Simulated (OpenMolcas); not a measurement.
Run report: AlO, single-point calculation (part 1 of 2)

System: AlO (oxoaluminum), multiplicity 2, SMILES [O]=[Al].
Method: CCSD(T)/STO-3G, ROHF (OpenMolcas 26.06).

A bond length was changed on purpose from its optimised value.

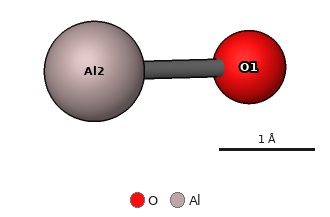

**Figure 1.** The input geometry (ball-and-stick view, seen at a tilt; atoms are numbered from 1 in the order of the input). Sticks mark near contacts. Bond lengths as drawn: Al–O 1.96 Å.

## The input
```
>>> EXPORT MOLCAS_PRINT=2

&GATEWAY
 BasLib = $CurrDir
 Coord
 2
 angstrom
 O        0.000000       0.000000      -0.392550
 Al       0.000000       0.000000       1.570050
 Basis = STO-3G
 Group = NoSym

&SEWARD

&SCF
 UHF
 Spin = 2
 Thresholds = 1e-10 1e-07 1e-07 1e-05
 PrOrbitals = 1 1

&RASSCF
 FileOrb = $Project.UnaOrb
 Spin = 2
 Nactel = 1 0 0
 Inactive = 10
 Ras2 = 1
 OutOrbitals = Canonical
 OrbListing = Nothing

&MOTRA
 JobIph
 Frozen = 6

&CCSDT
 CCT
 Triples = 3
 Iterations = 80
 Accuracy = 1e-08
 Extrapolation = 5 4
```

Machine: 1 thread of Arm Neoverse V1, 24 GiB of memory available, shared host.

Run as:
```bash
export MOLCAS_MEM=1860
pymolcas mol.input > mol.log
```

## The program's output
```
--- Start Module: gateway ---

                                              &GATEWAY

                       available to each process: 1.9 GB of memory, 1 thread

 Basis Set     1 Label: O.STO-3G
 Basis set is read from library:.
 basistype.tbl is not found

 Basis Set     2 Label: AL.STO-3G
 Basis set is read from library:.
 basistype.tbl is not found

++    Symmetry information:
      ---------------------

                    Character Table for C1

                             E
                    a        1  x, y, xy, Rz, z, xz, Ry, yz, Rx, I
--

++    Basis set information:
      ----------------------

      Basis set label: O.STO-3G.........

      Electronic valence basis set:
      ------------------
      Associated Effective Charge   8.000000 au
      Associated Actual Charge      8.000000 au
      Nuclear Model: Point charge

      Shell  nPrim  nBasis  Cartesian Spherical Contaminant
         s       6       2        X
         p       3       1        X

      Basis set label: AL.STO-3G.........

      Electronic valence basis set:
      ------------------
      Associated Effective Charge  13.000000 au
      Associated Actual Charge     13.000000 au
      Nuclear Model: Point charge

      Shell  nPrim  nBasis  Cartesian Spherical Contaminant
         s       9       3        X
         p       6       2        X
--

++    Molecular structure info:
      -------------------------

                    ************************************************
                    **** Cartesian Coordinates / bohr, angstrom ****
                    ************************************************

     Center  Label                x              y              z                     x              y              z
        1      O1               0.000000       0.000000      -0.741812              0.000000       0.000000      -0.392550
        2      AL2              0.000000       0.000000       2.966965              0.000000       0.000000       1.570050
--

            Nuclear Potential Energy             28.04159273 au

--- Stop Module: gateway /rc=_RC_ALL_IS_WELL_ ---

--- Start Module: seward ---

                                              &SEWARD

                       available to each process: 1.9 GB of memory, 1 thread

               SEWARD will generate:
                  Multipole Moment integrals up to order  2
                  Kinetic Energy integrals
                  Nuclear Attraction integrals (point charge)
                  One-Electron Hamiltonian integrals
                  Velocity integrals
                  Orbital angular momentum around (  0.0000   0.0000   1.5866 )
                  Velocity quadrupole around (  0.0000   0.0000   1.5866 )
                  Two-Electron Repulsion integrals

                   Integrals are discarded if absolute value <: 1.00E-14
                   Integral cutoff threshold is set to       <: 1.00E-16

            Nuclear Potential Energy             28.04159273 au

      Basis set specifications :
      Symmetry species         a
      Basis functions           14

--- Stop Module: seward /rc=_RC_ALL_IS_WELL_ ---

--- Start Module: scf ---

                                                &SCF

                       available to each process: 1.9 GB of memory, 1 thread

++    Input section:
      --------------

      Header of the integral files:

      Cartesian coordinates in angstrom:
      -----------------------------------------------------
      No.  Label        X            Y            Z
      -----------------------------------------------------
       1   O1         0.00000000   0.00000000  -0.39255000
       2   AL2        0.00000000   0.00000000   1.57005000
      -----------------------------------------------------
      Nuclear repulsion energy =   28.04159273
--

++    Orbital specifications:
      -----------------------

      Symmetry species               1
                                     a
      Frozen orbitals                0
      Occupied orbitals alpha       11
      Occupied orbitals beta        10
      Secondary orbitals alpha       3
      Secondary orbitals beta        4
      Deleted orbitals               0
      Total number of orbitals      14
      Number of basis functions     14
--

      Molecular charge                           0.000

++    Optimization specifications:
      ----------------------------

      SCF Algorithm: Conventional USCF
      D(i)-D(i-1) density differences are used
      Number of density matrices in core                 5
      Maximum number of NDDO SCF iterations            400
      Maximum number of HF SCF iterations              400
      Threshold for SCF energy change             1.00E-10
      Threshold for density matrix                1.00E-07
      Threshold for Fock matrix                   1.00E-07
      Threshold for linear dependence             1.00E-09
      Threshold at which DIIS is turned on        1.50E-01
      Maximum depth in the DIIS procedure                5
      Maximum depth in the BFGS Hessian update          30
      Threshold at which QNR/C2DIIS is turned on  7.50E-02
      Threshold for Norm(delta) (QNR/C2DIIS)      1.00E-05
      All orbitals punched on: UHFORB
--

      Input vectors read from INPORB
      Orbital file label: *Guess orbitals

++ Convergence information
                               UHF SCF        iterations: Energy and convergence statistics

Iter     Tot. SCF        One-elec.       Two-elec.     Energy      Max Dij or  Max Fij      DNorm      TNorm      AccCon     Time
         Energy          Energy          Energy        Change      Delta Norm                                                in Sec.
   1  -311.847625702  -498.613106760   158.723888326   0.00E+00    9.18E-01*   2.49E-01*    7.00E+00   5.60E+01   None         0.
   2  -306.628391311  -490.830067110   156.160083067   5.22E+00*   6.26E-01*   1.81E-01*    5.79E+00   5.69E+01   EDIIS        0.
   3  -312.310801086  -495.056891053   154.704497234  -5.68E+00*   3.71E-01*   1.83E-01*    3.29E+00   5.60E+01   EDIIS        0.
   4  -312.576282488  -496.728304498   156.110429277  -2.65E-01*   4.09E-01*   1.55E-01*    1.27E+00   5.58E+01   EDIIS        0.
   5  -312.667045013  -495.925525162   155.216887417  -9.08E-02*   2.35E-01*   8.42E-02*    9.25E-01   5.59E+01   EDIIS        0.
   6  -312.699323261  -496.294839605   155.553923612  -3.23E-02*   2.36E-01*   8.10E-02*    8.00E-01   5.59E+01   EDIIS        0.
   7  -312.714335970  -496.065152731   155.309224029  -1.50E-02*   1.18E-01*   3.23E-02*    5.18E-01   5.59E+01   EDIIS        0.
   8  -312.720513195  -496.158632500   155.396526573  -6.18E-03*   8.24E-02*   2.47E-02*    3.12E-01   5.59E+01   c2DIIS       0.
   9  -312.722569942  -496.111846052   155.347683377  -2.06E-03*   1.77E-02*   2.98E-02*    1.64E-01   5.59E+01   c2DIIS       0.
  10  -312.723819280  -496.103793152   155.338381140  -1.25E-03*   1.16E-02*   3.68E-03*    5.20E-02   5.59E+01   QNRc2DIIS    0.
  11  -312.723859686  -496.106056072   155.340603653  -4.04E-05*   1.27E-02*   1.30E-03*    2.17E-02   5.59E+01   QNRc2DIIS    0.
  12  -312.723874888  -496.104863166   155.339395545  -1.52E-05*   2.54E-03*   4.93E-04*    2.33E-02   5.59E+01   QNRc2DIIS    0.
  13  -312.723876273  -496.104655377   155.339186372  -1.39E-06*   5.02E-03*   4.99E-04*    4.35E-03   5.59E+01   QNRc2DIIS    0.
  14  -312.723877974  -496.103922071   155.338451364  -1.70E-06*   1.45E-04*   3.81E-05*    7.88E-03   5.59E+01   QNRc2DIIS    0.
  15  -312.723877980  -496.103950801   155.338480089  -6.61E-09*   2.66E-04*   1.97E-05*    2.49E-04   5.59E+01   QNRc2DIIS    0.
  16  -312.723877985  -496.103993819   155.338523101  -4.67E-09*   5.54E-05*   5.46E-06*    4.44E-04   5.59E+01   QNRc2DIIS    0.
  17  -312.723877985  -496.103995075   155.338524358  -2.49E-10*   8.01E-06    1.70E-06*    9.15E-05   5.59E+01   QNRc2DIIS    0.
  18  -312.723877985  -496.103993013   155.338522295  -1.05E-11    2.04E-06    5.45E-07*    1.27E-05   5.59E+01   QNRc2DIIS    0.
  19  -312.723877985  -496.103992709   155.338521991  -7.96E-13    3.50E-07    8.20E-08     3.46E-06   5.59E+01   QNRc2DIIS    0.

       Convergence after  19 Iterations
--

 *****************************************************************************************************************************
 *                                             SCF/KS-DFT Program, Final results                                             *
 *                                                       Final Results                                                       *
 *****************************************************************************************************************************

::    Total SCF energy                               -312.7238779853
      One-electron energy                            -496.1039927091
      Two-electron energy                             155.3385219915
      Nuclear repulsion energy                         28.0415927324
      Kinetic energy (interpolated)                   310.1065132338
      Virial theorem                                    1.0084402121
      Total spin, S(S+1)                                0.7755614283
      Total spin, S                                     0.5127000683
      Max non-diagonal density matrix element           0.0000001597
      Max non-diagonal Fock matrix element              0.0000000467

      All orbitals with orbital energies smaller than  E(LUMO)+0.5 are printed

++    Molecular orbitals:
      -------------------

      Title: UHF orbitals (alpha)

      Molecular orbitals for symmetry species 1: a

          Orbital            1         2         3         4         5         6         7         8         9        10
          Energy          -57.7345  -19.9150   -4.6813   -2.9032   -2.8945   -2.8945   -1.0109   -0.3739   -0.2035   -0.1965
          Occ. No.          1.0000    1.0000    1.0000    1.0000    1.0000    1.0000    1.0000    1.0000    1.0000    1.0000

          Orbital           11        12        13        14
          Energy           -0.1965    0.3434    0.3434    0.5430
          Occ. No.          1.0000    0.0000    0.0000    0.0000

--

      All orbitals with orbital energies smaller than  E(LUMO)+0.5 are printed

++    Molecular orbitals:
      -------------------

      Title: UHF orbitals (beta)

      Molecular orbitals for symmetry species 1: a

          Orbital            1         2         3         4         5         6         7         8         9        10
          Energy          -57.7330  -19.8953   -4.6792   -2.8949   -2.8949   -2.8841   -0.8760   -0.2681   -0.1486   -0.1486
          Occ. No.          1.0000    1.0000    1.0000    1.0000    1.0000    1.0000    1.0000    1.0000    1.0000    1.0000

          Orbital           11        12        13        14
          Energy            0.3281    0.3439    0.3439    0.7327
          Occ. No.          0.0000    0.0000    0.0000    0.0000

--

++    Molecular charges:
      ------------------

      Mulliken charges per centre and basis function type
      ---------------------------------------------------

                            O1                      AL2
                     alpha        beta       alpha        beta
      1s           1.9738      1.9714      2.9257      2.9742
      2px          0.9542      0.9342      1.0458      1.0658
      2pz          0.7913      0.0242      1.3092      1.0302
      2py          0.9542      0.9342      1.0458      1.0658
      Total        4.6735      3.8640      6.3265      6.1360
      Total              8.5375                 12.4625

      Charge           -0.5375                  0.5375

      Total electronic charge=   21.000000

      Total            charge=   -0.000000
--

++    Molecular orbitals:
      -------------------

      Title: Natural orbitals

      Molecular orbitals for symmetry species 1: a

          Orbital            1         2         3         4         5         6         7         8         9        10
          Energy          -57.7338  -19.9051   -4.6802   -2.8930   -2.8946   -2.8946   -0.9312   -0.1724   -0.1724   -0.3045
          Occ. No.          2.0000    2.0000    2.0000    2.0000    2.0000    2.0000    2.0000    1.9991    1.9991    1.9890

          Orbital           11        12        13        14
          Energy            0.0744    0.5962    0.3434    0.3434
          Occ. No.          1.0000    0.0110    0.0009    0.0009

--

++    Molecular properties:
      ---------------------

      Charge (e):
                      =   -0.0000
      Dipole Moment (debye):
      Origin of the operator (angstrom)=    0.0000    0.0000    0.8396
                   X= -4.3124E-18               Y= -2.3511E-16               Z=  3.7335E+00           Total=  3.7335E+00
      Quadrupole Moment (debye*angstrom):
      Origin of the operator (angstrom)=    0.0000    0.0000    0.8396
                  XX= -1.1901E+01              XY=  1.5563E-16              XZ= -1.3600E-16              YY= -1.1901E+01
                  YZ= -9.7482E-16              ZZ= -1.6192E+01
      In traceless form (debye*angstrom)
                  XX=  2.1457E+00              XY=  2.3344E-16              XZ= -2.0399E-16              YY=  2.1457E+00
                  YZ= -1.4622E-15              ZZ= -4.2915E+00
--

--- Stop Module: scf /rc=_RC_ALL_IS_WELL_ ---

--- Start Module: rasscf ---

                                              &RASSCF

                       available to each process: 1.9 GB of memory, 1 thread

      Header of the ONEINT file:
      --------------------------

      OrdInt status: non-squared

      Cartesian coordinates in angstrom:
      -----------------------------------------------------
      No.  Label        X            Y            Z
      -----------------------------------------------------
       1   O1         0.00000000   0.00000000  -0.39255000
       2   AL2        0.00000000   0.00000000   1.57005000
      -----------------------------------------------------
      Nuclear repulsion energy =   28.04159273

++    Wave function specifications:
      -----------------------------

      Number of closed shell electrons          20
      Number of electrons in active shells       1
      Max number of holes in RAS1 space          0
      Max nr of electrons in RAS3 space          0
      Number of inactive orbitals               10
      Number of active orbitals                  1
      Number of secondary orbitals               3
      Spin quantum number                      0.5
      State symmetry                             1
--

++    Orbital specifications:
      -----------------------

      Symmetry species                           1
                                                 a
      Frozen orbitals                            0
      Inactive orbitals                         10
      Active orbitals                            1
      RAS1 orbitals                              0
      RAS2 orbitals                              1
      RAS3 orbitals                              0
      Secondary orbitals                         3
      Deleted orbitals                           0
      Number of basis functions                 14
--

++    CI expansion specifications:
      ----------------------------

      Number of CSFs                             1
      Number of determinants                     1
      Number of root(s) required                 1
      Root chosen for geometry opt.              1
      CI root used                               1

      highest root included in the CI            1
      max. size of the explicit Hamiltonian      1
--

++    Optimization specifications:
      ----------------------------
```

Time and hardware: the OpenMolcas run behind this (2 atoms in its input) needed 2.6 s of wall time on one thread of Arm Neoverse V1. The machine was shared with other jobs.
